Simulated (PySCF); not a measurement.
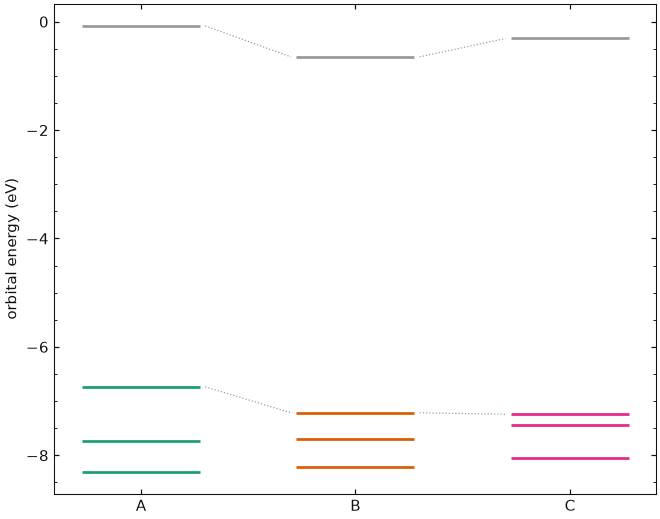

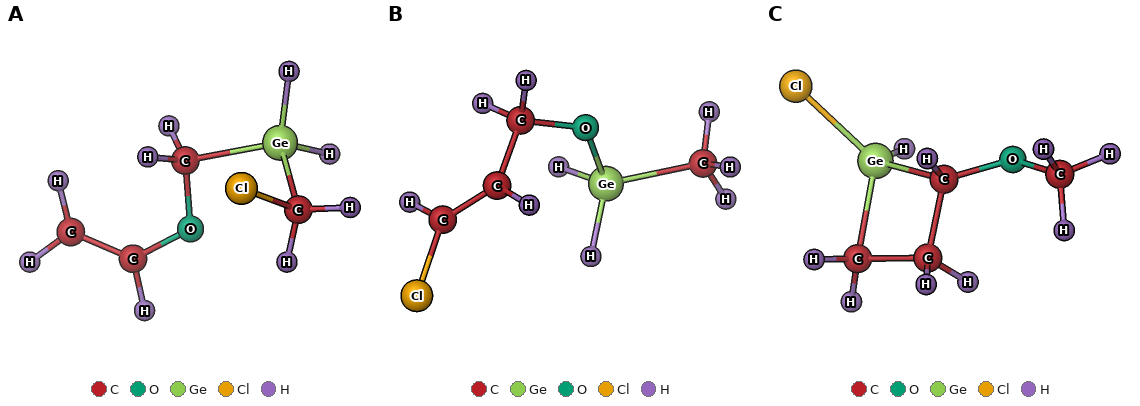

Related molecules: A is C₄H₉ClGeO, SMILES C=CO[CH2][GeH2][CH2]Cl, singlet; B is C₄H₉ClGeO, SMILES [CH3][GeH2][O]C/C=C/Cl, singlet; C is C₄H₉ClGeO, SMILES CO[C@@H]1C[CH2][Ge@H]1[Cl], singlet. Frontier orbital energies, B3LYP/def2-SVPD with PySCF 2.14.0, at a GFN2-xTB geometry (no frequency check); drawn are at most three filled levels and, in grey, the LUMO with any level within 0.03 eV of it; dotted lines join the HOMOs and the LUMOs.

**What does the change do to the frontier levels?**

From A to B the HOMO falls by 0.48 eV and the LUMO falls by 0.57 eV, so the separation goes from 6.66 to 6.57 eV. From A to C the HOMO falls by 0.50 eV and the LUMO falls by 0.23 eV, so the separation goes from 6.66 to 6.93 eV.

Caveats, for all or some of the runs: one conformer of a flexible molecule; the tight-binding geometry is rougher than a DFT one and adds to the error.

Cost: 3 timed runs behind this (TDDFT B3LYP/def2-SVPD; inputs of 16 atoms) needed 65 to 70 s of wall time each, on one thread of Arm Neoverse V2. The hosts were shared with other jobs, which can slow a run.
